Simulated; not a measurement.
**Single-point calculation, with input and output: ZnSe**

- system: ZnSe (Fm-3m, 2 atoms in the cell)
- method: DFT, r2SCAN, plane waves, PAW, no spin polarisation

The structure was built on a prototype by a generator. The geometry comes from this level: r2SCAN. It belongs to a series of runs on one base structure; here: drawn settings. Figures and captions count atoms from 1; the log counts them from 0 in places.

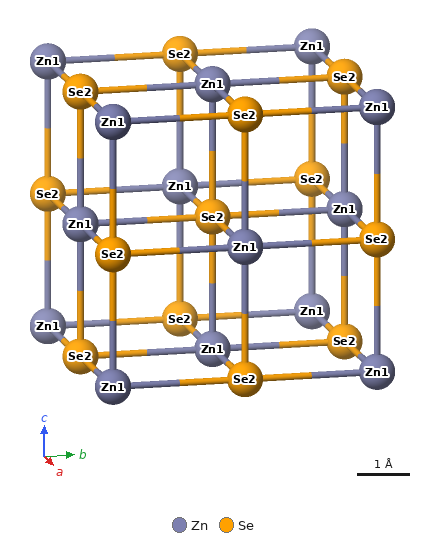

*The input geometry (ball-and-stick view of the cell 4 times as large as that of the calculation, set on its symmetry axes, seen slightly off an axis; atoms are numbered from 1 in the order of the input). An atom can appear more than once, as a periodic image.*

Near neighbours in the periodic cell (some may lie outside the picture): Zn has 6 Se at 2.66 Å; Se has 6 Zn at 2.66 Å.

### Input file
```yaml
crystal:
  lattice:
    - [0.0, 2.6587577905, 2.6587577905]
    - [2.6587577905, 0.0, 2.6587577905]
    - [2.6587577905, 2.6587577905, 0.0]
  atoms:
    - { symbol: Zn, position: [0.0, 0.0, 0.0] }
    - { symbol: Se, position: [0.5, 0.5, 0.5] }
kpoints:
  mp_grid: { grid: [8, 8, 8] }
hamiltonian:
  xc: r2scan
scf:
  occupations: { method: fermi_dirac, width: 0.02 }
output:
  optics:
    e_range: [0.5, 15]
    de: 0.2
    sigma: 0.03
    scissors: 0
    scheme: fermi_dirac
    drude_damping: 0.05
    bands: auto
    kdotp_interpolation: "off"
```

Machine: 4 threads of Arm Neoverse V1, 24 GiB of memory available, shared host.

Command:
```bash
dft run input.yaml --threads 4 --pin off --max-ram 3686MiB --backend cpu --events-out ev --progress --plain --runs-dir out
```

### The program's output
```
Engine: dft, aarch64-unknown-linux-gnu
Pseudopotentials: kind: paw
Pseudopotential: Zn, paw, valence charge 12, recommended cutoff 500 eV (meta_gga), Zn.paw
Pseudopotential: Se, paw, valence charge 16, recommended cutoff 500 eV (meta_gga), Se.paw
Functional definition: r2SCAN
  parameter k0 = 0.174
  parameter k1 = 0.065
  parameter a1 = 4.9479
  exchange = r2scan_x(k0 = k0, k1 = k1, a1 = a1)
  correlation = r2scan_c
Crystal: 2 atoms, lattice volume = 37.589 Å³
Basis set: ecut = 500 eV, 941 PW (Γ), exchange–correlation on 120×120×120 points (64 copies of the dense FFT grid, shifted against one another)
Bands: 18, of which v1, the nominal top of the filled ones, is band 14 counted from 1 (13 counted from 0)
Symmetry: 48 space group operations
Space group: Fm-3m (ITA 225), of the structure as read, at distance tolerance 3.3e-5 Å
k-points: 29 of 512
Non-local potential: Zn, projectors of the file, l = 0: 2, l = 1: 2, l = 2: 3, l = 3: 1
Non-local potential: Se, projectors of the file, l = 0: 2, l = 1: 2, l = 2: 3, l = 3: 1
PAW form: soft (Blöchl's): semilocal exchange-correlation on the pseudo side does not see the compensation charge
PAW frozen core: Zn, regenerated for the run's functional (the file was generated under x = pbe(κ = 0.804, μ = 0.2195149727645171), c = pbe(β = 0.06672455060314922))
PAW frozen core: Se, regenerated for the run's functional (the file was generated under x = pbe(κ = 0.804, μ = 0.2195149727645171), c = pbe(β = 0.06672455060314922))
PAW one-centre angular grid: Zn, 590 points (default); XC on 261 of its mesh's 2673 points in the sphere
PAW one-centre angular grid: Se, 590 points (default); XC on 160 Gauss nodes
Initial density: superposition of atomic densities (neutral atoms: chi_scale 0, normalization atom), corrected by the library's trained network
Initial wavefunctions: pseudopotential atomic-orbital guess
Functional: x = r2scan, c = r2scan; τ floored in thin density (d = 2e-4 eV/Å³)
SCF iter   1: F=—  HF=-8804.861347 eV  |F-HF|=—  |Δ(HF+E_count)|=         —  Δρ=1.81e-2  dr2=6.34e-2  dr2_τ=5.24e-3  ethr=1.77e-3  ⟨swp⟩=5.9  Hψ=2645  notcnv=0
preconditioner: auto → none  [insulator: Δε(μ)=0.257 eV  Ē_g=12.957 eV  σ=0.020 eV  W_gap=0.88  n_scr=14 (ndim 8)  ℏωp=25.7 eV  f_vac=0.003  D(μ)=0.51/eV (n_scr^D=0)  ε∞_Penn≈4.9]
SCF iter   2: F=—  HF=-8804.862160 eV  |F-HF|=—  |Δ(HF+E_count)|=   8.13e-4  Δρ=2.87e-3  dr2=4.10e-3  dr2_τ=2.78e-4  ethr=2.26e-4  ⟨swp⟩=2.0  Hψ=1112  notcnv=0
SCF iter   3: F=—  HF=-8804.860692 eV  |F-HF|=—  |Δ(HF+E_count)|=   1.47e-3  Δρ=3.82e-3  dr2=2.39e-3  dr2_τ=2.81e-5  ethr=1.47e-5  ⟨swp⟩=2.0  Hψ=870  notcnv=0
SCF iter   4: F=—  HF=-8804.860608 eV  |F-HF|=—  |Δ(HF+E_count)|=   8.38e-5  Δρ=1.53e-3  dr2=5.16e-4  dr2_τ=7.47e-6  ethr=8.53e-6  ⟨swp⟩=2.9  Hψ=1116  notcnv=0
SCF iter   5: F=—  HF=-8804.860566 eV  |F-HF|=—  |Δ(HF+E_count)|=   4.17e-5  Δρ=3.21e-4  dr2=1.91e-5  dr2_τ=1.21e-7  ethr=1.84e-6  ⟨swp⟩=2.2  Hψ=915  notcnv=0
SCF iter   6: F=—  HF=-8804.860568 eV  |F-HF|=—  |Δ(HF+E_count)|=   1.35e-6  Δρ=4.82e-5  dr2=4.20e-7  dr2_τ=3.36e-9  ethr=6.81e-8  ⟨swp⟩=2.8  Hψ=782  notcnv=0
SCF iter   7: F=—  HF=-8804.860570 eV  |F-HF|=—  |Δ(HF+E_count)|=   2.07e-6  Δρ=3.61e-6  dr2=2.64e-9  dr2_τ=2.77e-11  ethr=1.50e-9  ⟨swp⟩=2.0  Hψ=928  notcnv=0
SCF iter   8: F=—  HF=-8804.860570 eV  |F-HF|=—  |Δ(HF+E_count)|=   2.35e-9  Δρ=7.69e-7  dr2=2.53e-10  dr2_τ=8.45e-12  ethr=9.43e-12  ⟨swp⟩=2.0  Hψ=929  notcnv=0
SCF iter   9: F=-8804.860570 eV  HF=-8804.860570 eV  |F-HF|=1.82e-12  |Δ(HF+E_count)|=  5.46e-12  Δρ=2.59e-8  dr2=1.77e-13  dr2_τ=1.16e-14  ethr=1.00e-12  ⟨swp⟩=1.8  Hψ=1621  notcnv=0
SCF 1 converged in 9 iterations: F = -8804.860570 eV  dr2 = 1.77e-13
  greatest PAW one-centre occupation: 1.000 electrons in one spin orbital (limit 2), on the Se atom at site 1 (counted from 0), in its partial waves of l = 2
```

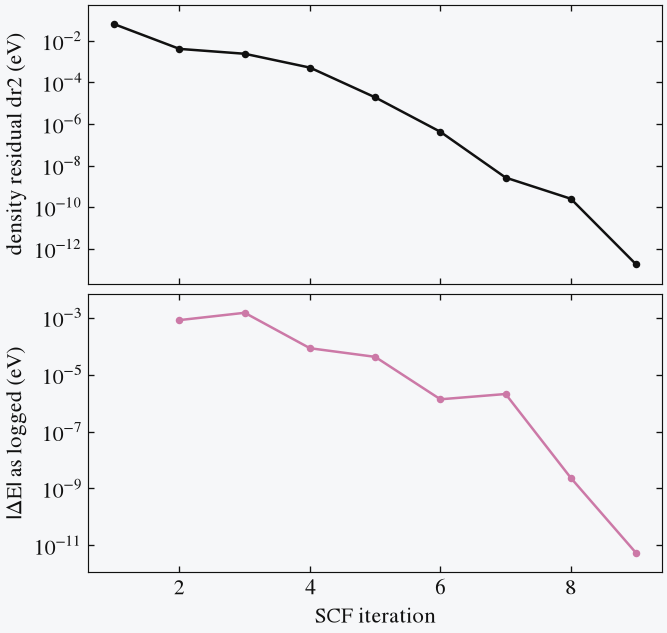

*Convergence of the self-consistent field: density residual dr2 and size of the energy change against the SCF iteration.*

The residual falls at every step.

```
NSCF: frozen V_eff on 29 k-points
SCF converged after 9 iterations
Free energy (F): -8804.860570 eV
Harris-Foulkes:  -8804.860570 eV  (|F-HF|=1.82e-12)
Internal energy: -8804.859858 eV  (E = F + TS)
E sigma→0 (E₀):  -8804.860214 eV
Entropy (-TS):   -0.000712 eV (-0.356 meV/atom)
Fermi energy:    9.419705 eV
--- Per-component energies (eV) ---
  E_band       = -326.591298
  E_kinetic    = 249.987255
  E_local      = -3814.353176  (includes V_loc(G=0)·N_el)
  E_nonlocal   = 25.060642
  E_hartree    = 1785.775548
  E_xc         = -221.875685
  E_vxc        = -158.406360  (∫ρ·V_xc dr)
  E_paw        = -3777.793684  (= ΣΔE_a)
  E_vpaw       = -208.172097  (= ΣTr[D̂ρ^β])
  E_aug_tail   = -0.000257  (compensation charges beyond the density's cutoff)
  E_vtau       = 7.741584  (kinetic-family band-sum trace: ∫τ·v_τ [+ j·A + Jᵃ·Aᵃ] dr)
  E_ewald      = -3049.713112
  E_core_change = -1.947389  (= ΣΔE_core)
  E_smearing   = -0.000712  (= −TS)
  E_closure    = -0.000000  (closes the sum)
  Σ components = -8804.860570   (vs F -8804.860570, Δ=0.00e0)
--- Band table (eV; the first three rows and the last of 29) ---
  k-point 0: bands = ["-38.3536", "-38.3536", "-38.3476", "-38.3476", "-38.3476", "-5.0685", "2.4881", "2.4881", "2.5181", "2.5181", "2.5181", "8.8651", "8.8651", "8.8651", "10.9279", "18.5122", "18.5122", "18.5122"]
  k-point 1: bands = ["-38.3536", "-38.3536", "-38.3476", "-38.3475", "-38.3475", "-4.9009", "2.4506", "2.4506", "2.5017", "2.5321", "2.5321", "7.3552", "8.9046", "8.9046", "12.2379", "17.5105", "18.0856", "18.0856"]
  k-point 2: bands = ["-38.3536", "-38.3536", "-38.3475", "-38.3473", "-38.3473", "-4.4424", "2.3562", "2.3562", "2.4272", "2.5720", "2.5720", "5.3559", "9.0185", "9.0185", "13.3568", "16.4449", "16.4449", "16.7182"]
  k-point 28: bands = ["-38.3538", "-38.3533", "-38.3472", "-38.3472", "-38.3465", "-3.2650", "2.3149", "2.4739", "2.4739", "2.6705", "2.9051", "5.3199", "5.3199", "5.5759", "12.8105", "15.9150", "18.1163", "18.1163"]
```

### Results in brief

- outcome: converged
- space group (tolerance 0.01 Å): Fm-3m (225)
- electrons treated: 28
- free energy: −8804.8606 eV
- Fermi energy: 9.420 eV
- band gap: none (metallic)
- wall time: 8.7 s (CPU time 32 s)
- peak memory: 0.41 GiB

### Remarks

Settings chosen away from the usual ones: drawn settings. The program warns: the optical spectrum is taken on partly filled bands.
